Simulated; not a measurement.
# CHCl2F (SMILES FC(Cl)Cl): a chain of runs

Aim: a single-point energy (singlet CHCl2F, RPBE-D3(BJ)/STO-3G), then a single-point energy (doublet H, URPBE-D3(BJ)/STO-3G), then the energy (doublet H, URPBE-D3(BJ)/STO-3G), then the energy (doublet CCl2F, URPBE-D3(BJ)/STO-3G), then the energy (doublet CCl2F, URPBE-D3(BJ)/STO-3G) of CHCl2F and its partners. 

Program for the calculation: unnamed code.

## Step 1: Starting point

CHCl2F: 5 atoms, total charge 0, spin state singlet. As SMILES, `FC(Cl)Cl`. The coordinates come from a PBE0-D4/def2-TZVP relaxation.

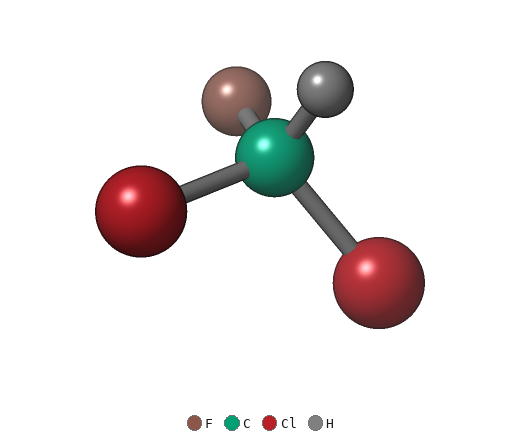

The structure, seen from a chosen angle (fluorine brown, carbon teal, chlorine red, hydrogen grey).

## Step 2: A single-point energy at RPBE-D3(BJ)/STO-3G (run 1)

Input file molecule.yaml:

```yaml
crystal:
  periodic: [false, false, false]
  atoms:
    - symbol: F
      position_ang: [-0.590600, 0.132500, 1.230400]
    - symbol: C
      position_ang: [0.006400, 0.099400, 0.030700]
    - symbol: Cl
      position_ang: [1.459900, -0.886800, 0.126900]
    - symbol: Cl
      position_ang: [-1.120400, -0.525200, -1.167100]
    - symbol: H
      position_ang: [0.294600, 1.106400, -0.262500]
basis:
  gaussian:
    orbitals: STO-3G
hamiltonian:
  xc: {name: RPBE}
  dispersion: d3bj
```

Started as:

```console
$ dft run molecule.yaml --threads 1 --pin off --max-ram 2610MiB --events-out events.jsonl --progress --plain --runs-dir runs
```

What it wrote:

```text
Warning: RAYON_NUM_THREADS=1 ignored (pool sized by the plan → 1); use --threads N
Functional definition: RPBE
  name "RPBE"
  parameter kappa = 0.804
  parameter beta = 0.06672455060314922
  exchange = rpbe_x(kappa = kappa, mu = beta*pi^2/3)
  correlation = pbe_c(beta = beta)
353 factors; integrals over basis functions are off by at most 3.5e-5 eV
mean field evaluation 1: about -28484.8331 eV, gradient 2.9e1 eV
mean field evaluation 2: about -28479.8517 eV, gradient 5.1e1 eV
mean field evaluation 4: about -28487.6973 eV, gradient 6.7e-1 eV
mean field evaluation 8: about -28487.6601 eV, gradient 1.9e-3 eV
mean field -28487.66006798 eV, -1046.9021978688 hartree, gradient 4.5e-5 eV, S^2 0.000000; 0 other end points of the search recorded, 0 dependent functions left out
reference -28487.66008306 eV, -1046.9021984228 hartree; 25, 25 occupied and 4, 4 virtual orbitals, 353 factors
Total energy: -28488.28624037 eV, -1046.9252092795 hartree
```

It took 0.64 s on 1 thread of Arm Neoverse V1, shared host.

## Step 3: The H atom: a single-point energy at URPBE-D3(BJ)/STO-3G (run 2)

Input file job.yaml:

```yaml
crystal:
  periodic: [false, false, false]
  atoms:
    - {symbol: H, position_ang: [0.294600, 1.106400, -0.262500]}
basis:
  gaussian:
    orbitals: STO-3G
hamiltonian:
  xc: {name: RPBE}
  dispersion: d3bj
magnetization:
  spin_polarized: true
  initial_magnetization: 1
total_charge: 0
```

Started as:

```console
$ dft run job.yaml --threads 1 --pin off --max-ram 2610MiB --events-out events.jsonl --progress --plain --runs-dir runs
```

What it wrote:

```text
Warning: RAYON_NUM_THREADS=1 ignored (pool sized by the plan → 1); use --threads N
[... 6 set-up lines as earlier in the session ...]
1 factors; integrals over basis functions are off by at most 4.6e-7 eV
mean field evaluation 1: about -12.8154 eV, gradient 0.0e0 eV
mean field evaluation 2: about -12.8154 eV, gradient 0.0e0 eV
mean field -12.81539366 eV, -0.4709570304 hartree, gradient 0.0e0 eV, S^2 0.750000; 0 other end points of the search recorded, 0 dependent functions left out
reference -12.81540249 eV, -0.4709573549 hartree; 1, 0 occupied and 0, 1 virtual orbitals, 1 factors
Total energy: -12.81540249 eV, -0.4709573549 hartree
```

Run time: 0.06 s. Hardware: 1 thread of Arm Neoverse V1, shared host.

## Step 4: H among ghost functions: a single-point energy at URPBE-D3(BJ)/STO-3G (with ghost functions) (run 3)

Input file molecule.yaml:

```yaml
crystal:
  periodic: [false, false, false]
  atoms:
    - symbol: H
      position_ang: [0.294600, 1.106400, -0.262500]
basis:
  gaussian:
    orbitals: STO-3G
    ghost_atoms: [{symbol: F, position_ang: [-0.590600, 0.132500, 1.230400]}, {symbol: C, position_ang: [0.006400, 0.099400, 0.030700]}, {symbol: Cl, position_ang: [1.459900, -0.886800, 0.126900]}, {symbol: Cl, position_ang: [-1.120400, -0.525200, -1.167100]}]
hamiltonian:
  xc: {name: RPBE}
  dispersion: d3bj
total_charge: 0
magnetization:
  spin_polarized: true
  initial_magnetization: 1
```

Run the same way, it converges to -0.47918 Eh (log not shown).

## Step 5: CCl2F: the energy at URPBE-D3(BJ)/STO-3G (run 4)

Input file job.yaml:

```yaml
crystal:
  periodic: [false, false, false]
  atoms:
    - {symbol: F, position_ang: [-0.590600, 0.132500, 1.230400]}
    - {symbol: C, position_ang: [0.006400, 0.099400, 0.030700]}
    - {symbol: Cl, position_ang: [1.459900, -0.886800, 0.126900]}
    - {symbol: Cl, position_ang: [-1.120400, -0.525200, -1.167100]}
basis:
  gaussian:
    orbitals: STO-3G
magnetization:
  spin_polarized: true
  initial_magnetization: 1
hamiltonian:
  xc: {name: RPBE}
  dispersion: d3bj
```

Started as:

```console
$ dft run job.yaml --threads 1 --pin off --max-ram 2610MiB --events-out events.jsonl --progress --plain --runs-dir runs
```

What it wrote:

```text
Warning: RAYON_NUM_THREADS=1 ignored (pool sized by the plan → 1); use --threads N
[... 6 set-up lines as earlier in the session ...]
337 factors; integrals over basis functions are off by at most 2.2e-5 eV
mean field evaluation 1: about -28468.0513 eV, gradient 1.5e1 eV
mean field evaluation 2: about -28461.6738 eV, gradient 3.4e1 eV
mean field evaluation 4: about -28470.2192 eV, gradient 2.1e0 eV
mean field evaluation 8: about -28470.2148 eV, gradient 3.0e-2 eV
mean field -28470.21480670 eV, -1046.2610963414 hartree, gradient 1.1e-5 eV, S^2 0.750927; 0 other end points of the search recorded, 0 dependent functions left out
reference -28470.21481992 eV, -1046.2610968274 hartree; 25, 24 occupied and 3, 4 virtual orbitals, 337 factors
Total energy: -28470.77345423 eV, -1046.2816262597 hartree
```

It took 0.97 s on 1 thread of Arm Neoverse V1, shared host.

## Step 6: CCl2F among ghost functions: the energy at URPBE-D3(BJ)/STO-3G (with ghost functions) (run 5)

Input file run.yaml:

```yaml
basis:
  gaussian:
    orbitals: STO-3G
    ghost_atoms: [{symbol: H, position_ang: [0.294600, 1.106400, -0.262500]}]
crystal:
  periodic: [false, false, false]
  atoms:
    - {symbol: F, position_ang: [-0.590600, 0.132500, 1.230400]}
    - {symbol: C, position_ang: [0.006400, 0.099400, 0.030700]}
    - {symbol: Cl, position_ang: [1.459900, -0.886800, 0.126900]}
    - {symbol: Cl, position_ang: [-1.120400, -0.525200, -1.167100]}
magnetization: {spin_polarized: true, initial_magnetization: 1}
hamiltonian: {xc: {name: RPBE}, dispersion: d3bj}
```

Started as:

```console
$ dft run run.yaml --threads 1 --pin off --max-ram 2610MiB --events-out events.jsonl --progress --plain --runs-dir runs
```

What it wrote:

```text
Warning: RAYON_NUM_THREADS=1 ignored (pool sized by the plan → 1); use --threads N
[... 6 set-up lines as earlier in the session ...]
347 factors; integrals over basis functions are off by at most 1.9e-3 eV
mean field evaluation 1: about -28467.9863 eV, gradient 1.7e1 eV
mean field evaluation 2: about -28460.8665 eV, gradient 3.7e1 eV
mean field evaluation 4: about -28470.3220 eV, gradient 2.4e0 eV
mean field evaluation 8: about -28470.3247 eV, gradient 3.1e-2 eV
mean field -28470.32468476 eV, -1046.2651342859 hartree, gradient 2.7e-5 eV, S^2 0.750839; 0 other end points of the search recorded, 0 dependent functions left out
reference -28470.32469878 eV, -1046.2651348011 hartree; 25, 24 occupied and 4, 5 virtual orbitals, 347 factors
Total energy: -28470.88333310 eV, -1046.2856642334 hartree
```

It took 1.1 s on 1 thread of Arm Neoverse V1, shared host.

## Step 7: Summary of results

| quantity | value |
| --- | --- |
| run 1, RPBE-D3(BJ)/STO-3G: total energy | -1046.92521 Eh |
| run 1, RPBE-D3(BJ)/STO-3G: dispersion energy | -60.41 kJ/mol |
| H atom: total energy | -0.47096 Eh |
| H atom: ⟨S²⟩ | 0.750 |
| H among ghost functions: total energy | -0.47918 Eh |
| H among ghost functions: ⟨S²⟩ | 0.750 |
| CCl2F: total energy | -1046.28163 Eh |
| CCl2F: dispersion energy | -53.90 kJ/mol |
| CCl2F: ⟨S²⟩ | 0.751 |
| CCl2F among ghost functions: total energy | -1046.28566 Eh |
| CCl2F among ghost functions: dispersion energy | -53.90 kJ/mol |
| CCl2F among ghost functions: ⟨S²⟩ | 0.751 |
| interaction energy of the rigid parts H and CCl2F (parts in their own basis) | -4.697 eV |
| interaction energy of the rigid parts H and CCl2F (parts in the whole basis, counterpoise) | -4.364 eV |

**Reading.** The interaction energy of the rigid parts H and CCl2F (parts in their own basis) is −4.70 eV (−108 kcal/mol): the parts attract. The interaction energy of the rigid parts H and CCl2F (parts in the whole basis, counterpoise) is −4.36 eV (−421 kJ/mol): the parts attract. The basis-set superposition error is 32.2 kJ/mol.
